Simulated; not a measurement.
# Zn4SnN: the cost of one run

Computed with an electronic-structure code (DFT PBE, scalar-relativistic, plane waves, PAW, unless a step's input says otherwise).

### 1 The structure to begin with

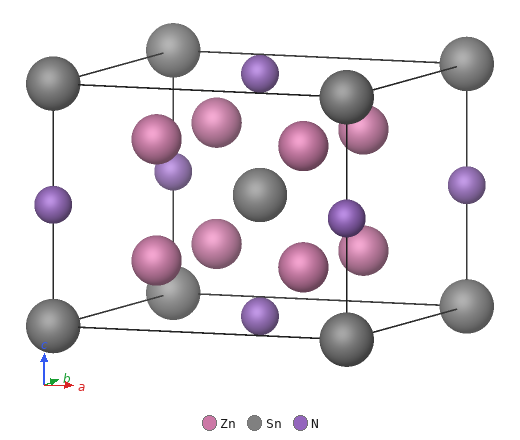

The starting structure, seen slightly off an axis (zinc pink, tin grey, nitrogen purple). Atoms on the faces are drawn again on the opposite ones. The cell drawn here is the conventional one.

Structure file:

```cif
data_structure
_symmetry_space_group_name_H-M 'P 1'
_symmetry_Int_Tables_number 1
_cell_length_a 5.4568
_cell_length_b 5.4568
_cell_length_c 5.4568
_cell_angle_alpha 103.204
_cell_angle_beta 103.204
_cell_angle_gamma 122.900
_cell_volume 119.84
loop_
_atom_site_label
_atom_site_type_symbol
_atom_site_fract_x
_atom_site_fract_y
_atom_site_fract_z
_atom_site_occupancy
Zn1 Zn 0.50000 0.50000 0.50000 1
Zn2 Zn 0.00000 0.00000 0.50000 1
Zn3 Zn 0.50000 0.00000 0.00000 1
Zn4 Zn 0.00000 0.50000 0.00000 1
Sn1 Sn 0.00000 0.00000 0.00000 1
N1 N 0.50000 0.50000 0.00000 1
```

The cell is invented: random cell by space group and Wyckoff sites (I4/mmm, No. 139). Lengths come from tabulated atomic sizes and are only a guess.

### 2 A first look at the guess

File input.yaml:

```yaml
crystal:
  lattice:
    - [-3.38932432, 3.38932432, 2.60794183]
    - [3.38932432, -3.38932432, 2.60794183]
    - [3.38932432, 3.38932432, -2.60794183]
  atoms:
    - { symbol: Zn, position: [0.5, 0.5, 0.5] }
    - { symbol: Zn, position: [0.0, 0.0, 0.5] }
    - { symbol: Zn, position: [0.5, 0.0, 0.0] }
    - { symbol: Zn, position: [0.0, 0.5, 0.0] }
    - { symbol: Sn, position: [0.0, 0.0, 0.0] }
    - { symbol: "N", position: [0.5, 0.5, 0.0] }
basis:
  ecutwfc: 420
kpoints:
  mp_grid: { grid: [4, 4, 4] }
hamiltonian:
  xc: pbe
scf:
  occupations: { method: gaussian, width: 0.1 }
  lower_state_search: "off"
output:
  forces: true
  stress: true
  eigenvalues: true
```

Launch:

```console
$ dft run input.yaml --threads 1 --pin off --max-ram 2560MiB --backend cpu --events-out ev --progress --plain --runs-dir out
```

What time and memory should one allow on 1 thread of Intel Xeon at 2.70GHz, shared host?

About 4.9 s, with a peak of 0.43 GiB.
